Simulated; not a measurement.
**1T-NiCl2 monolayer in a perpendicular field**

What dipole does a perpendicular field induce in the 1T-NiCl2 monolayer, and does the gap follow? A positive field points along +c.

Main program and level: unnamed code; plane-wave DFT, PBE-D3(BJ), built-in PAW.

## 1. Starting point

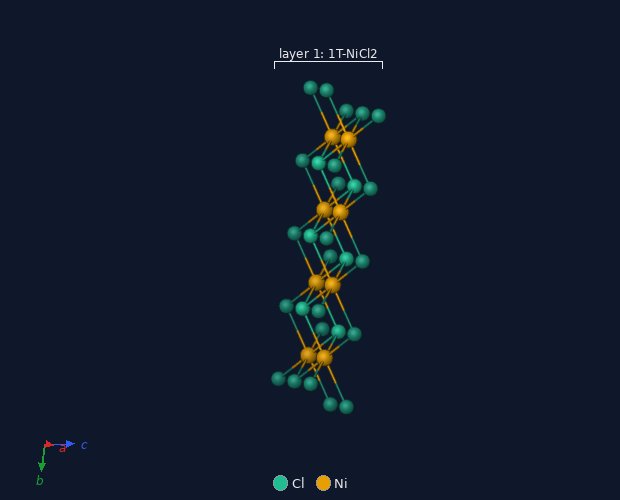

The cell as given, from the side, with the c axis across the page (chlorine teal, nickel orange). 1×3×1 cells are drawn. Some periodic images of atoms are drawn too.

The cell holds 3 atoms: 2 Cl and 1 Ni. Cell: a = 3.500 Å, b = 3.500 Å, c = 34.629 Å, α = 90.0°, β = 90.0°, γ = 120.0°. Vacuum lies along c.

## 2. Relaxing the slab

The starting cell is a guess, so the in-plane lattice and the atoms are relaxed first, with the slab cut off from its images along the normal.

The input, input.yaml:

```yaml
crystal:
  lattice:
    - [3.5, 0.0, 0.0]
    - [-1.75, 3.0310889132, 0.0]
    - [0.0, 0.0, 34.6288692311]
  atoms:
    - { symbol: Cl, position: [0.6666666667, 0.3333333333, 0.4735932869] }
    - { symbol: Ni, position: [0.0, 0.0, 0.5], spin: 2.0 }
    - { symbol: Cl, position: [0.3333333333, 0.6666666667, 0.5264067131] }
  periodic: [true, true, false]
magnetization:
  spin_polarized: true
kpoints:
  mp_grid: { grid: [12, 12, 1] }
hamiltonian:
  xc: pbe
  dispersion: d3bj
scf:
  occupations: { method: fermi_dirac, width: 0.05 }
  convergence: { dr2_threshold: 1.0e-09 }
relax:
  f_tol: 0.004
  max_steps: 90
  cell: {}
output:
  write_potential: true
  write_density: true
  volumetric_format: npy
```

Run with:

```bash
$ dft run input.yaml --threads 2 --pin off --max-ram 3072MiB --backend cpu --events-out ev --progress --plain --runs-dir out
```

Numbers of over 12 decimals in the logs are rounded to 6 here.

Log:

```text
Warning: relax.cell: scf.convergence.dr2_threshold = 1e-9 eV is looser than the 2.14404942963e-10 eV advised for a relaxation that steers and ends on the stress (1e-10 eV for each atom of the cell: 3, times the square of relax.cell.stress_2d_tol = 0.05 N/m over 11.8 Å (the atoms' height at the walk's start and 5 Å past either face), 4.227e-2 GPa, over a crystal's default 0.05). What an SCF threshold leaves in a stress goes as its square root, and in the free energy as the threshold itself, and one threshold admits the most on a small cell: [figures from the program's tests cut] Set scf.convergence.dr2_threshold to 2.14404942963e-10 eV or tighter. [rest of the remark cut]
Engine: dft, aarch64-unknown-linux-gnu
Pseudopotentials: kind: paw
Pseudopotential: Cl, paw, valence charge 7, recommended cutoff 420 eV (normal), Cl.paw
Pseudopotential: Ni, paw, valence charge 18, recommended cutoff 420 eV (normal), Ni.paw
Functional definition: PBE
  parameter kappa = 0.804
  parameter beta = 0.066725
  exchange = pbe_x(kappa = kappa, mu = beta*pi^2/3)
  correlation = pbe_c(beta = beta)
Crystal: 3 atoms, lattice volume = 367.371 Å³
Basis set: ecut = 420 eV, 7153 PW (Γ), exchange–correlation on 48×48×480 points (8 copies of the dense FFT grid, shifted against one another)
Bands: 21, of which v1, the nominal top of the filled ones, is band 16 counted from 1 (15 counted from 0)
Symmetry: 12 space group operations
Space group: P-3m1 (ITA 164), of the structure as read, at distance tolerance 7.2e-5 Å
Magnetic group: BNS 164.85 (UNI 1315), of the structure as read, at distance tolerance 7.2e-5 Å
k-points: 19 of 144
Non-local potential: Cl, projectors of the file, l = 0: 2, l = 1: 2, l = 2: 2
Non-local potential: Ni, projectors of the file, l = 0: 3, l = 1: 2, l = 2: 3, l = 3: 1
PAW form: soft (Blöchl's): semilocal exchange-correlation on the pseudo side does not see the compensation charge
PAW one-centre angular grid: Cl, 110 points (default); XC on 64 Gauss nodes
PAW one-centre angular grid: Ni, 590 points (default); XC on 64 Gauss nodes
Initial density: superposition of atomic densities (neutral atoms: chi_scale 0, normalization atom)
Starting moments: Σ|m| = 2 μB on 1 of 3 sites
Initial wavefunctions: pseudopotential atomic-orbital guess
Functional: x = pbe(κ = 0.804, μ = 0.219515), c = pbe(β = 0.066725)
iter 1 solved again at ethr=1.83e-3 eV; its pass at ethr=3.10e-3 eV (dr2=5.85e-1 eV) is discarded
SCF iter   1: F=—  HF=-7998.110691 eV  |F-HF|=—  |Δ(HF+E_count)|=         —  Δρ=1.85e-2 (↑8.45e-3 ↓1.85e-2)  dr2=5.77e-1  dr2_m=3.48e-1  M=2.000 μB ∫|m|=2.027 μB  β_m=0.30  ethr=1.83e-3  ⟨swp⟩=1.1  Hψ=7943  notcnv=0
Mixer restart at iter 1: flushing history
preconditioner: auto → Resta (q_TF=auto, 1.816 Å⁻¹)  ε∞=1.7  [insulator: Δε(μ)=0.776 eV  Ē_g=11.394 eV  σ=0.050 eV  W_gap=1.00  n_scr=20 (ndim 8)  ℏωp=9.5 eV  f_vac=0.837  D(μ)=0.00/eV (n_scr^D=0)  ε∞_Penn≈1.7  vacuum switching on, ρ_ref=9.4e-3 e/Å³]
spin=Collinear: Resta preconditioning applied to the charge; magnetization (m = ρ↑ − ρ↓) channel mixes plain (no charge-response kernel on spin).
SCF iter   2: F=—  HF=-7998.457034 eV  |F-HF|=—  |Δ(HF+E_count)|=   3.46e-1  Δρ=1.44e-2 (↑5.50e-3 ↓1.44e-2)  dr2=2.74e-1  dr2_m=2.18e-1  M=2.000 μB ∫|m|=2.028 μB  β_m=0.61  ethr=1.80e-3  ⟨swp⟩=3.0  Hψ=1158  notcnv=0
SCF iter   3: F=—  HF=-7999.660698 eV  |F-HF|=—  |Δ(HF+E_count)|=         —  Δρ=8.14e-3 (↑8.14e-3 ↓3.87e-3)  dr2=2.21e-1  dr2_m=3.49e-2  M=2.000 μB ∫|m|=2.043 μB  β_m=0.61  ethr=8.57e-4  ⟨swp⟩=5.5  Hψ=2541  notcnv=0  defer=1
SCF iter   4: F=—  HF=-7999.735721 eV  |F-HF|=—  |Δ(HF+E_count)|=   7.50e-2  Δρ=1.12e-2 (↑4.39e-3 ↓1.12e-2)  dr2=6.01e-1  dr2_m=4.37e-2  M=1.999 μB ∫|m|=2.046 μB  β_m=0.47  ethr=6.91e-4  ⟨swp⟩=3.4  Hψ=2275  notcnv=0
SCF iter   5: F=—  HF=-7999.635961 eV  |F-HF|=—  |Δ(HF+E_count)|=   9.98e-2  Δρ=2.22e-3 (↑2.22e-3 ↓1.32e-3)  dr2=2.54e-3  dr2_m=9.78e-3  M=2.000 μB ∫|m|=2.049 μB  β_m=0.59  ethr=6.91e-4  ⟨swp⟩=3.8  Hψ=2007  notcnv=0
SCF iter   6: F=—  HF=-7999.646300 eV  |F-HF|=—  |Δ(HF+E_count)|=   1.03e-2  Δρ=6.77e-4 (↑2.39e-4 ↓6.77e-4)  dr2=7.03e-4  dr2_m=6.24e-4  M=1.999 μB ∫|m|=2.054 μB  β_m=0.66  ethr=7.93e-6  ⟨swp⟩=3.5  Hψ=2304  notcnv=0
SCF iter   7: F=—  HF=-7999.646524 eV  |F-HF|=—  |Δ(HF+E_count)|=   2.25e-4  Δρ=1.43e-4 (↑1.43e-4 ↓1.00e-4)  dr2=1.19e-4  dr2_m=4.52e-6  M=1.999 μB ∫|m|=2.055 μB  β_m=0.76  ethr=2.20e-6  ⟨swp⟩=3.6  Hψ=1714  notcnv=0
SCF iter   8: F=—  HF=-7999.646503 eV  |F-HF|=—  |Δ(HF+E_count)|=   2.16e-5  Δρ=1.70e-5 (↑1.10e-5 ↓1.70e-5)  dr2=1.33e-6  dr2_m=4.69e-7  M=1.999 μB ∫|m|=2.055 μB  β_m=0.73  ethr=3.72e-7  ⟨swp⟩=3.0  Hψ=1500  notcnv=0
SCF iter   9: F=—  HF=-7999.646503 eV  |F-HF|=—  |Δ(HF+E_count)|=   5.32e-7  Δρ=4.70e-6 (↑3.53e-6 ↓4.70e-6)  dr2=7.66e-8  dr2_m=4.51e-8  M=1.999 μB ∫|m|=2.055 μB  β_m=0.71  ethr=4.16e-9  ⟨swp⟩=3.4  Hψ=1860  notcnv=0
SCF iter  10: F=—  HF=-7999.646503 eV  |F-HF|=—  |Δ(HF+E_count)|=   3.15e-8  Δρ=1.42e-6 (↑6.51e-7 ↓1.42e-6)  dr2=8.92e-9  dr2_m=1.67e-9  M=1.999 μB ∫|m|=2.055 μB  β_m=0.85  ethr=2.39e-10  ⟨swp⟩=3.1  Hψ=1643  notcnv=0
SCF iter  11: F=—  HF=-7999.646503 eV  |F-HF|=—  |Δ(HF+E_count)|=   1.15e-8  Δρ=5.60e-7 (↑1.18e-7 ↓5.60e-7)  dr2=8.06e-10  dr2_m=2.75e-10  M=1.999 μB ∫|m|=2.055 μB  β_m=0.85  ethr=2.79e-11  ⟨swp⟩=3.2  Hψ=1633  notcnv=0
SCF iter  12: F=-7999.646503 eV  HF=-7999.646503 eV  |F-HF|=5.46e-12  |Δ(HF+E_count)|=  7.86e-10  Δρ=1.06e-7 (↑3.57e-8 ↓1.06e-7)  dr2=5.04e-11  dr2_m=1.02e-11  M=1.999 μB ∫|m|=2.055 μB  ethr=2.52e-12  ⟨swp⟩=7.8  Hψ=5994  notcnv=0
SCF 1 converged in 12 iterations: F = -7999.646503 eV  dr2 = 5.04e-11
  greatest PAW one-centre occupation: 1.002 electrons in one spin orbital (limit 2), on the Ni atom at site 1 (counted from 0), in its partial waves of l = 1
relax step   1: F+E_penalty+E_count = -7999.64650337 eV  Δ(F+E_penalty+E_count) = +0.000e0 eV  max|allowed force component| = 4.395e0 eV/Å  Δτ_max = 0.0000 Å  P = +11.065 N/m  Ω = 367.371 Å³  fix = [c, alpha, beta]  reactions: c +0.000 N/m  (12 SCF iters, accepted)
Crystal: 3 atoms, lattice volume = 366.607 Å³
Basis set: ecut = 420 eV, 7141 PW (Γ), exchange–correlation on 48×48×480 points (8 copies of the dense FFT grid, shifted against one another)
Initial density: handed on by an earlier stage of this run
Starting moments: Σ|m| = 2 μB on 1 of 3 sites; this step starts from the density that it was given
Initial wavefunctions: those handed on with the density
iter 1 solved again at ethr=1.40e-4 eV; its pass at ethr=3.10e-3 eV (dr2=4.47e-2 eV) is discarded
[...]
relax step   5: F+E_penalty+E_count = -8001.17154170 eV  Δ(F+E_penalty+E_count) = -5.921e-4 eV  max|allowed force component| = 5.984e-3 eV/Å  Δτ_max = 0.0051 Å  P = +0.116 N/m  Ω = 356.713 Å³  energy of the carried Pulay correction = +2.933e-4 eV  fix = [c, alpha, beta]  reactions: c +0.000 N/m  (8 SCF iters, accepted)
[...]
relax step   6: F+E_penalty+E_count = -8001.17161342 eV  Δ(F+E_penalty+E_count) = -7.172e-5 eV  max|allowed force component| = 3.303e-3 eV/Å  Δτ_max = 0.0002 Å  P = +0.028 N/m  Ω = 357.423 Å³  energy of the carried Pulay correction = +2.735e-4 eV  fix = [c, alpha, beta]  reactions: c +0.000 N/m  (8 SCF iters, accepted)
Initial wavefunctions: pseudopotential atomic-orbital guess (no wavefunctions were taken with the density)
iter 1 solved again at ethr=2.00e-6 eV; its pass at ethr=3.10e-3 eV (dr2=6.41e-4 eV) is discarded
SCF iter   1: F=—  HF=-8001.171359 eV  |F-HF|=—  |Δ(HF+E_count)|=         —  Δρ=1.94e-5 (↑6.09e-6 ↓1.94e-5)  dr2=1.72e-6  dr2_m=2.07e-7  M=2.000 μB ∫|m|=2.072 μB  β_m=0.65  ethr=2.00e-6  ⟨swp⟩=4.5  Hψ=9552  notcnv=0
eigensolver tolerance schedule: the retry pair's looser diagonalisation over-reported the residual by 372.44 of it (diagonalisation noise at 0.32 of the residual, at the tolerance the schedule requests for it); recorded, not acted on — ethr = c·dr2/N_el stays at c = 1.0e-1
preconditioner: auto → Resta (q_TF=auto, 1.825 Å⁻¹)  ε∞=1.8  [insulator: Δε(μ)=1.185 eV  Ē_g=10.734 eV  σ=0.050 eV  W_gap=1.00  n_scr=20 (ndim 8)  ℏωp=9.6 eV  f_vac=0.820  D(μ)=0.00/eV (n_scr^D=0)  ε∞_Penn≈1.8  vacuum switching on, ρ_ref=8.4e-3 e/Å³]
spin=Collinear: Resta preconditioning applied to the charge; magnetization (m = ρ↑ − ρ↓) channel mixes plain (no charge-response kernel on spin).
SCF iter   2: F=—  HF=-8001.171324 eV  |F-HF|=—  |Δ(HF+E_count)|=   3.54e-5  Δρ=3.14e-6 (↑3.14e-6 ↓2.96e-6)  dr2=1.03e-7  dr2_m=5.44e-9  M=2.000 μB ∫|m|=2.072 μB  β_m=0.54  ethr=5.36e-9  ⟨swp⟩=3.7  Hψ=1996  notcnv=0
SCF iter   3: F=—  HF=-8001.171324 eV  |F-HF|=—  |Δ(HF+E_count)|=   5.34e-7  Δρ=4.71e-6 (↑4.71e-6 ↓2.22e-6)  dr2=6.18e-8  dr2_m=1.01e-8  M=2.000 μB ∫|m|=2.072 μB  β_m=0.50  ethr=3.23e-10  ⟨swp⟩=3.0  Hψ=1680  notcnv=0
SCF iter   4: F=—  HF=-8001.171324 eV  |F-HF|=—  |Δ(HF+E_count)|=   6.94e-8  Δρ=4.34e-6 (↑7.21e-7 ↓4.34e-6)  dr2=5.98e-8  dr2_m=1.88e-8  M=2.000 μB ∫|m|=2.072 μB  β_m=0.50  ethr=1.93e-10  ⟨swp⟩=2.4  Hψ=1461  notcnv=0
SCF iter   5: F=—  HF=-8001.171324 eV  |F-HF|=—  |Δ(HF+E_count)|=   2.02e-7  Δρ=2.32e-6 (↑1.83e-6 ↓2.32e-6)  dr2=6.02e-9  dr2_m=1.26e-8  M=2.000 μB ∫|m|=2.072 μB  β_m=0.75  ethr=1.87e-10  ⟨swp⟩=3.3  Hψ=1613  notcnv=0
SCF iter   6: F=—  HF=-8001.171325 eV  |F-HF|=—  |Δ(HF+E_count)|=   1.03e-7  Δρ=1.13e-6 (↑4.53e-7 ↓1.13e-6)  dr2=1.18e-8  dr2_m=5.80e-10  M=2.000 μB ∫|m|=2.072 μB  β_m=0.72  ethr=1.88e-11  ⟨swp⟩=3.6  Hψ=1963  notcnv=0
SCF iter   7: F=—  HF=-8001.171325 eV  |F-HF|=—  |Δ(HF+E_count)|=   2.69e-8  Δρ=5.72e-7 (↑1.36e-7 ↓5.72e-7)  dr2=1.73e-9  dr2_m=1.91e-10  M=2.000 μB ∫|m|=2.072 μB  β_m=0.74  ethr=1.88e-11  ⟨swp⟩=3.1  Hψ=1587  notcnv=0
SCF iter   8: F=—  HF=-8001.171325 eV  |F-HF|=—  |Δ(HF+E_count)|=   4.91e-9  Δρ=4.63e-8 (↑2.58e-8 ↓4.63e-8)  dr2=6.45e-12  dr2_m=3.10e-12  M=2.000 μB ∫|m|=2.072 μB  β_m=0.87  ethr=5.42e-12  ⟨swp⟩=2.8  Hψ=1617  notcnv=0
SCF iter   9: F=-8001.171325 eV  HF=-8001.171325 eV  |F-HF|=1.82e-12  |Δ(HF+E_count)|=  5.06e-10  Δρ=4.80e-8 (↑3.81e-9 ↓4.80e-8)  dr2=8.63e-12  dr2_m=2.06e-12  M=2.000 μB ∫|m|=2.072 μB  ethr=1.00e-12  ⟨swp⟩=10.5  Hψ=5862  notcnv=0
SCF 7 converged in 9 iterations: F = -8001.171325 eV  dr2 = 8.63e-12
relax step   7: F+E_penalty+E_count = -8001.17132455 eV  Δ(F+E_penalty+E_count) = +2.889e-4 eV  max|allowed force component| = 3.302e-3 eV/Å  Δτ_max = 0.0000 Å  P = +0.030 N/m  Ω = 357.423 Å³  fix = [c, alpha, beta]  reactions: c +0.000 N/m  stress off target by 3.03e-2 N/m on what of the cell is left free  SCF on the basis re-selected at this cell (its energy is not comparable with the rows above)  (9 SCF iters)
basis re-selected at this cell: Δ(F+E_penalty+E_count) = +2.889e-4 eV, ΔP = +0.002 N/m vs the last step (what re-selecting the basis moved, of the pressure what is left beyond the Pulay correction that the steps carried, after the strain that the cell walked since its last selection, with what the two solves' SCF thresholds leave and, on support functions, any second-order correction that the steps lacked; it is no m [...]
WARN: The output density's exchange-correlation potential varies sharply where the density is thin. Do not read a vacuum level from v_tot or v_xc, or from such a field of the output density. On a cell that repeats whose density bears no net charge and no dipole along the vacuum's axis use v_es (v_loc + v_h of the components); under efield.dipole_correction with no amplitude use v_es + v_field, which holds any externa [...]
SCF converged after 9 iterations
Magnetization: 2.0000 μB (17.0000 up, 15.0000 down)
Absolute magnetization: 2.0708 μB (∫|ρ↑−ρ↓|, with the PAW one-centre terms)
Spin contamination: 0.0029 ħ² per cell (⟨S²⟩ above its minimum at these occupations)
Per-site moments (μB) at R_I (Å): [(0.210633, 0.985377), (1.474334, 0.985377), (0.210633, 0.985377)]
Free energy (F): -8001.171325 eV
Harris-Foulkes:  -8001.171325 eV  (|F-HF|=1.82e-12)
Internal energy: -8001.171324 eV  (E = F + TS)
E sigma→0 (E₀):  -8001.171324 eV
Entropy (-TS):   -0.000001 eV (-0.000 meV/atom)
Fermi energy:    -6.001868 eV
--- Per-component energies (eV) ---
  E_band       = -904.322862
  E_kinetic    = 599.275338
  E_local      = -72630.949932  (includes V_loc(G=0)·N_el)
  E_nonlocal   = 699.531649
  E_hartree    = 35651.126339
  E_xc         = -296.216671
  E_vxc        = -349.642636  (∫ρ·V_xc dr)
  E_paw        = -2952.067278  (= ΣΔE_a)
  E_vpaw       = -524.790260  (= ΣTr[D̂ρ^β])
  E_aug_tail   = 0.000686  (compensation charges beyond the density's cutoff)
  E_ewald      = 30928.676366
  E_disp       = -0.547822  (pairwise vdW)
  E_smearing   = -0.000001  (= −TS)
  E_closure    = 0.000000  (closes the sum)
  Σ components = -8001.171325   (vs F -8001.171325, Δ=0.00e0)
--- Forces (eV/Å), atoms counted from 1 ---
  atom   1  Cl    -0.00000000     0.00000000     0.00330188
  atom   2  Ni    -0.00000000    -0.00000000     0.00000000
  atom   3  Cl    -0.00000000    -0.00000000    -0.00330188
  max |Σ_I F_I| component: 1.85e-17 eV/Å
--- 2D stress c σ (N/m, compression-positive) ---
        0.030273      -0.000000      -0.000000
       -0.000000       0.030273       0.000000
       -0.000000       0.000000       0.000000
  P = ½ c Tr σ = 0.0303 N/m
--- Band table (eV; the first three rows and the last of 38) ---
  k-point 0 ↑: bands = [... 12 lower, -8.1699, -8.1699, -7.9044, -6.5501, -6.5501, -1.6764, -0.5185, -0.1650, ... 1 higher]
  k-point 1 ↑: bands = [... 12 lower, -8.2354, -8.0041, -7.7630, -6.7472, -6.5996, -1.4232, -0.3614, 0.0969, ... 1 higher]
  k-point 2 ↑: bands = [... 12 lower, -8.2768, -7.8483, -7.6797, -7.1295, -6.7021, -0.8260, -0.0661, 0.3235, ... 1 higher]
  k-point 18 ↓: bands = [... 12 lower, -7.2997, -7.0131, -7.0131, -5.2081, -5.2081, 0.0856, 2.1892, 2.1892, ... 1 higher]
  the weakly bound empty levels are not read free of the cell's end (no_gap_told)
--- Relaxed structure (6 steps of the walk, 6 accepted, 1 SCFs on fresh bases) ---
  F+E_penalty+E_count = -8001.17132455 eV   max|allowed force component| = 3.302e-3 eV/Å   (the final SCF, on the basis selected at the relaxed cell)
  cell:  # Å, volume = 357.4233 Å³
    - [3.452287, 0.0, 0]
    - [-1.726144, 2.989769, 0]
    - [0, 0, 34.6288692311]
  atoms:
    - { symbol: Cl, position: [0.666667, 0.333333, 0.461978] }
    - { symbol: Ni, position: [0, 0, 0.5] }
    - { symbol: Cl, position: [0.333333, 0.666667, 0.538022] }
```

Elapsed: 73 s, on 2 threads of Arm Neoverse V1, shared host; peak memory 0.72 GiB; 2.4 min of CPU time.

Step by step:

| step | energy less that of the first step (eV) | largest force component (eV/Å) | volume (Å³) |
| --- | --- | --- | --- |
| 1 | 0.0000 | 4.3947 | 367.37 |
| 2 | -1.1895 | 1.8496 | 366.61 |
| 3 | -1.5108 | 0.3523 | 357.22 |
| 4 | -1.5244 | 0.0598 | 355.98 |
| 5 | -1.5250 | 0.0060 | 356.71 |
| 6 | -1.5251 | 0.0033 | 357.42 |
| 7* | -1.5248 | 0.0033 | 357.42 |

Relaxation steps marked * repeat the geometry before them on a plane-wave basis chosen anew for their cell, so energy and pressure can jump there.

The run keeps the 12 symmetry operations that it works with, so distortions that break them were not tested.

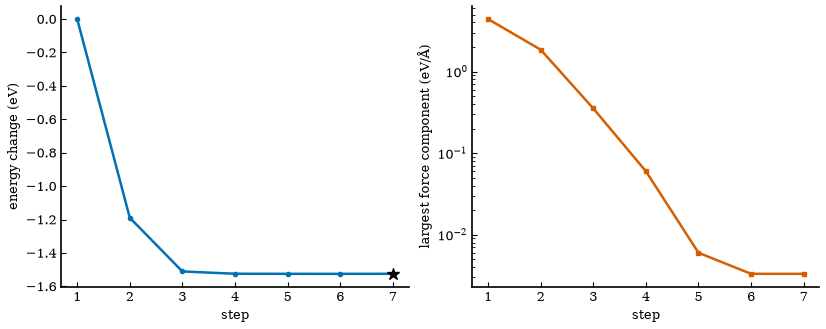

Energy and largest force along the relaxation. Stars mark steps on a basis chosen anew.

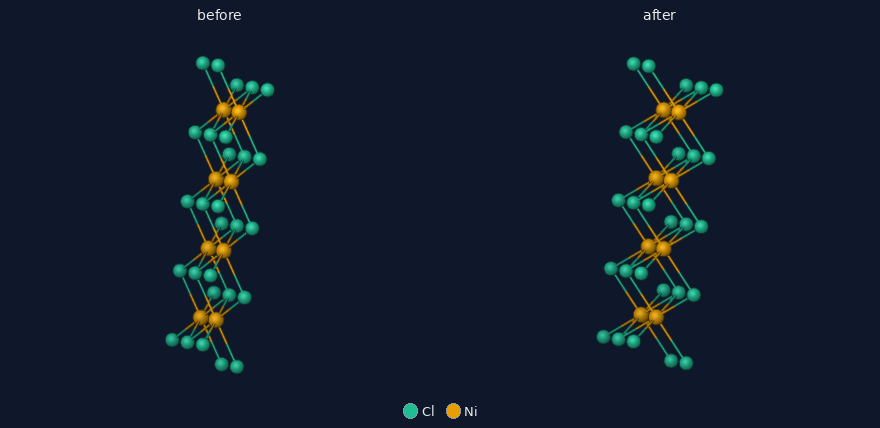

The structure before and after the relaxation, drawn at the same scale.

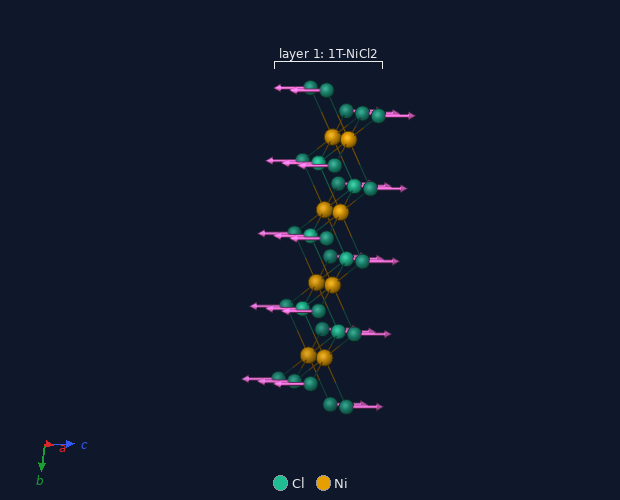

Displacements in the relaxation, exaggerated, measured against the changing cell; the longest in the cell stands for 0.40 Å. 1×3×1 cells are drawn. Some periodic images of atoms are drawn too.

| cell as run | before | after | change |
| --- | --- | --- | --- |
| a (Å) | 3.500 | 3.452 | -1.4 % |
| b (Å) | 3.500 | 3.452 | -1.4 % |

The atoms that moved most (Å, along periodic axes as changes of fractional coordinates times the final cell, across vacuum about the mean position):

| atom | dx | dy | dz | length |
| --- | --- | --- | --- | --- |
| Cl1 | 0.000 | 0.000 | -0.402 | 0.402 |
| Cl3 | 0.000 | 0.000 | 0.402 | 0.402 |

The relaxed structure:

```xyz
3
Lattice="3.4523 0.0000 0.0000 -1.7261 2.9898 0.0000 0.0000 0.0000 34.6289" Properties=species:S:1:pos:R:3
Cl    1.7261    0.9966   15.9978
Ni    0.0000    0.0000   17.3144
Cl    0.0000    1.9932   18.6311
```

Numbers from this step:

- total moment: 2.000 μB
- site moments: 0.2106, 1.474, 0.2106 μB

Site moment by atom:

| atom | site moment (μB) |
| --- | --- |
| Cl1 | 0.21 |
| Ni2 | 1.47 |
| Cl3 | 0.21 |

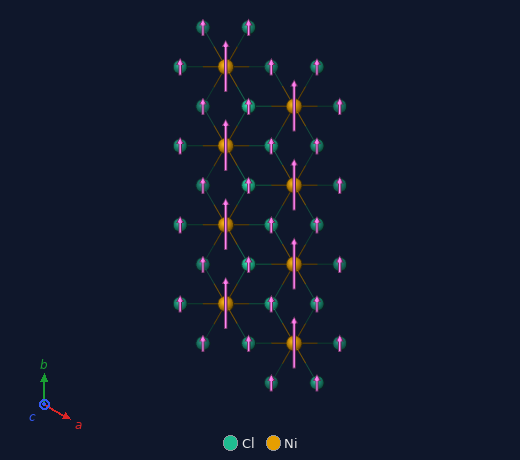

Site moment as arrows, the longest 1.47 μB. Up and down stand for the sign. Arrows give size and sign along the axis of quantisation, drawn up and down the page. Each arrow also spans its atom, so small moments look longer than they are. 1×3×1 cells are drawn. Some periodic images of atoms are drawn too.

The lattice constant a goes from 3.500 to 3.452 Å.

[end of part 1 of 3]

[Logs are printed without paths, hosts, clocks, repeated set-up lines and the standing remarks that a program may print on its own settings, such as how far it seeks lower states.]

[Hosts, paths, dates, database ids (printed as entryN), source tags and the programs' standing remarks are cut or masked in the printed files.]

[Maps of the electrostatic potential energy from the program leave out the sawtooth potential of an applied field or a dipole correction, so their vacuum need not be flat; planar profiles and work functions include it.]
